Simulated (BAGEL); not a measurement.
# GaNH2Cl2 (GaCl2(NH2)) at RI-MP2/cc-pVDZ (density fitting with qzvpp-jkfit)

Aim: the energy change on altering one bond length of GaNH2Cl2 (GaCl2(NH2)) at RI-MP2/cc-pVDZ (density fitting with qzvpp-jkfit), from 2 runs. 

The calculation is run with BAGEL 1.2.2.

2 further runs of the same task are left out: 2 set aside as unsound or not needed.

## 1. The system as given

GaNH2Cl2 has 6 atoms, charge 0, and is taken as a singlet. SMILES: `[NH2][Ga]([Cl])[Cl]`. The shape comes from GFN2-xTB, which is rough for such elements, and wasn't checked as a minimum.

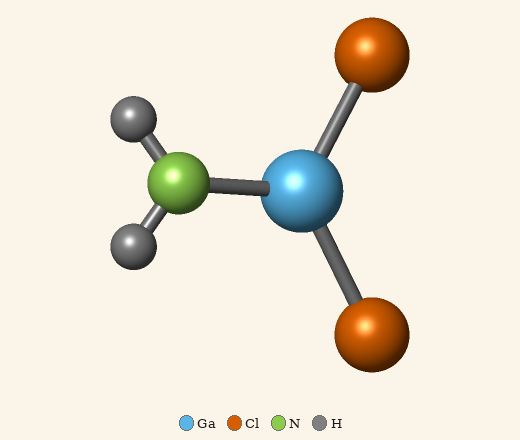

Viewed from a chosen angle; gallium blue, chlorine orange, nitrogen green, hydrogen grey.

## 2. The energy at RI-MP2/cc-pVDZ (density fitting with qzvpp-jkfit)

The input, calc.json:

```json
{ "bagel": [

{
  "title": "molecule",
  "basis": "cc-pvdz.json",
  "df_basis": "qzvpp-jkfit",
  "angstrom": true,
  "geometry": [
    { "atom": "Ga", "xyz": [    0.381380,    0.653400,    0.009260 ] },
    { "atom": "Cl", "xyz": [    2.435570,    0.610280,    0.331860 ] },
    { "atom": "Cl", "xyz": [   -0.654530,    2.429800,   -0.299040 ] },
    { "atom": "N", "xyz": [   -0.567760,   -0.914300,    0.150400 ] },
    { "atom": "H", "xyz": [   -1.502930,   -0.977330,   -0.235560 ] },
    { "atom": "H", "xyz": [   -0.091730,   -1.801840,    0.043080 ] }
  ]
},
{ "title": "hf" },
{ "title": "mp2", "ncore": 20 }

]}
```

The basis set cc-pVDZ is read from a file made from the Basis Set Exchange's data (not shown).

Command:

```sh
BAGEL_NUM_THREADS=1 BAGEL calc.json > calc.out
```

Output:

```text
* using 1 threads per process

  ===============================================================
  ===============================================================

  *** Geometry ***

  { "atom" : "Ga", "xyz" : [      0.720704,      1.234747,      0.017499 ] },
  { "atom" : "Cl", "xyz" : [      4.602560,      1.153262,      0.627125 ] },
  { "atom" : "Cl", "xyz" : [     -1.236882,      4.591657,     -0.565104 ] },
  { "atom" : "N", "xyz" : [     -1.072911,     -1.727777,      0.284215 ] },
  { "atom" : "H", "xyz" : [     -2.840126,     -1.846886,     -0.445144 ] },
  { "atom" : "H", "xyz" : [     -0.173345,     -3.404984,      0.081409 ] },

  Number of auxiliary basis functions:      635

  Since a DF basis is specified, we compute 2- and 3-index integrals:
    o Being stored without compression. Storage requirement is 0.038 GB

  Number of basis functions:       87
  Number of electrons      :       74

    * METHOD: MOLECULE                             0.37

  *** RHF ***

  === Nuclear Repulsion ===
   440.0763990365

      * DIIS with orbital gradients will be used.

  === RHF iteration (cc-pvdz.json) ===
      0      -2897.78460873          0.01505697           0.13
      1      -2897.91657843          0.01044678           0.12
      2      -2897.98197501          0.00096374           0.12
      3      -2897.98293062          0.00025868           0.12
      4      -2897.98302231          0.00005944           0.12
      5      -2897.98302580          0.00001514           0.12
      6      -2897.98302605          0.00000487           0.12
      7      -2897.98302609          0.00000135           0.12
      8      -2897.98302609          0.00000071           0.12
      9      -2897.98302609          0.00000017           0.12
     10      -2897.98302609          0.00000006           0.12
     11      -2897.98302609          0.00000002           0.12
     12      -2897.98302609          0.00000001           0.12
    * SCF iteration converged.

    * Permanent dipole moment:
           (    0.373064,     0.746179,     0.340774) a.u.

    * METHOD: HF                                   1.86

  *** RHF ***

  === Nuclear Repulsion ===
   440.0763990365

      * DIIS with orbital gradients will be used.

  === RHF iteration (cc-pvdz.json) ===
      0      -2897.98302609          0.00000000           0.12
    * SCF iteration converged.

    * Permanent dipole moment:
           (    0.373064,     0.746179,     0.340774) a.u.

  === DF-MP2 calculation ===

    * freezing 20 orbitals
    * 3-index integral transformation done
    * assembly done

      MP2 correlation energy:   -0.5181216850      0.05

      MP2 total energy:       -2898.5011477792

    * METHOD: MP2                                  0.31

  ===============================================================
```

Wall time 2.7 s (1 thread of Arm Neoverse V2, shared host); peak memory 0.17 GiB.

## 3. The distorted shape at the same level

The input, mp2.json:

```json
{ "bagel": [

{
  "title": "molecule",
  "basis": "cc-pvdz.json",
  "df_basis": "qzvpp-jkfit",
  "angstrom": "true",
  "geometry": [
    { "atom": "Ga", "xyz": [       0.073238,       0.659868,      -0.039132 ] },
    { "atom": "Cl", "xyz": [       2.435570,       0.610280,       0.331860 ] },
    { "atom": "Cl", "xyz": [      -0.962672,       2.436268,      -0.347432 ] },
    { "atom": "N", "xyz": [      -0.875902,      -0.907832,       0.102008 ] },
    { "atom": "H", "xyz": [      -1.811072,      -0.970862,      -0.283952 ] },
    { "atom": "H", "xyz": [      -0.399872,      -1.795372,      -0.005312 ] }
  ]
},

{
  "title": "hf"
},

{
  "title": "mp2",
  "ncore": 20
}

]}
```

The basis set cc-pVDZ is read from a file made from the Basis Set Exchange's data (not shown).

Command:

```sh
BAGEL_NUM_THREADS=1 BAGEL mp2.json > mp2.out
```

Output:

```text
* using 1 threads per process

  ===============================================================
  ===============================================================

  *** Geometry ***

  { "atom" : "Ga", "xyz" : [      0.138400,      1.246970,     -0.073949 ] },
  { "atom" : "Cl", "xyz" : [      4.602560,      1.153262,      0.627125 ] },
  { "atom" : "Cl", "xyz" : [     -1.819186,      4.603879,     -0.656551 ] },
  { "atom" : "N", "xyz" : [     -1.655215,     -1.715554,      0.192767 ] },
  { "atom" : "H", "xyz" : [     -3.422430,     -1.834663,     -0.536592 ] },
  { "atom" : "H", "xyz" : [     -0.755649,     -3.392761,     -0.010038 ] },

  Number of auxiliary basis functions:      635

  Since a DF basis is specified, we compute 2- and 3-index integrals:
    o Being stored without compression. Storage requirement is 0.038 GB

  Number of basis functions:       87
  Number of electrons      :       74

    * METHOD: MOLECULE                             0.37

  *** RHF ***

  === Nuclear Repulsion ===
   417.9195396656

      * DIIS with orbital gradients will be used.

  === RHF iteration (cc-pvdz.json) ===
      0      -2897.76641276          0.01507012           0.13
      1      -2897.90256903          0.01049296           0.13
      2      -2897.96977909          0.00096921           0.13
      3      -2897.97080810          0.00029260           0.13
      4      -2897.97092713          0.00007285           0.13
      5      -2897.97093257          0.00001785           0.13
      6      -2897.97093310          0.00000682           0.13
      7      -2897.97093321          0.00000194           0.13
      8      -2897.97093322          0.00000078           0.13
      9      -2897.97093322          0.00000027           0.13
     10      -2897.97093322          0.00000009           0.13
     11      -2897.97093322          0.00000003           0.13
     12      -2897.97093322          0.00000001           0.13
     13      -2897.97093322          0.00000000           0.13
    * SCF iteration converged.

    * Permanent dipole moment:
           (    0.999556,     0.729084,     0.434809) a.u.

    * METHOD: HF                                   2.06

  *** RHF ***

  === Nuclear Repulsion ===
   417.9195396656

      * DIIS with orbital gradients will be used.

  === RHF iteration (cc-pvdz.json) ===
      0      -2897.97093322          0.00000000           0.13
    * SCF iteration converged.

    * Permanent dipole moment:
           (    0.999556,     0.729084,     0.434809) a.u.

  === DF-MP2 calculation ===

    * freezing 20 orbitals
    * 3-index integral transformation done
    * assembly done

      MP2 correlation energy:   -0.5180231539      0.05

      MP2 total energy:       -2898.4889563748

    * METHOD: MP2                                  0.32

  ===============================================================
```

Wall time 2.9 s (1 thread of Arm Neoverse V2, shared host); peak memory 0.17 GiB.

## 4. Outcome

At RI-MP2/cc-pVDZ (density fitting with qzvpp-jkfit), 20 core orbitals frozen:

| quantity | value |
| --- | --- |
| first shape: total energy | -2898.50115 Eh |
| first shape: correlation energy (20 core orbitals frozen) | -518.1 mEh |
| distorted shape: total energy | -2898.48896 Eh |
| distorted shape: correlation energy (20 core orbitals frozen) | -518.0 mEh |
| energy change with the Ga1–Cl2 bond stretched from 2.080 to 2.392 Å | 0.332 eV |

In words: With the Ga1–Cl2 bond stretched from 2.080 to 2.392 Å the energy rises by 0.33 eV (32.0 kJ/mol). The first shape isn't relaxed at this level, so the change isn't measured from a minimum.
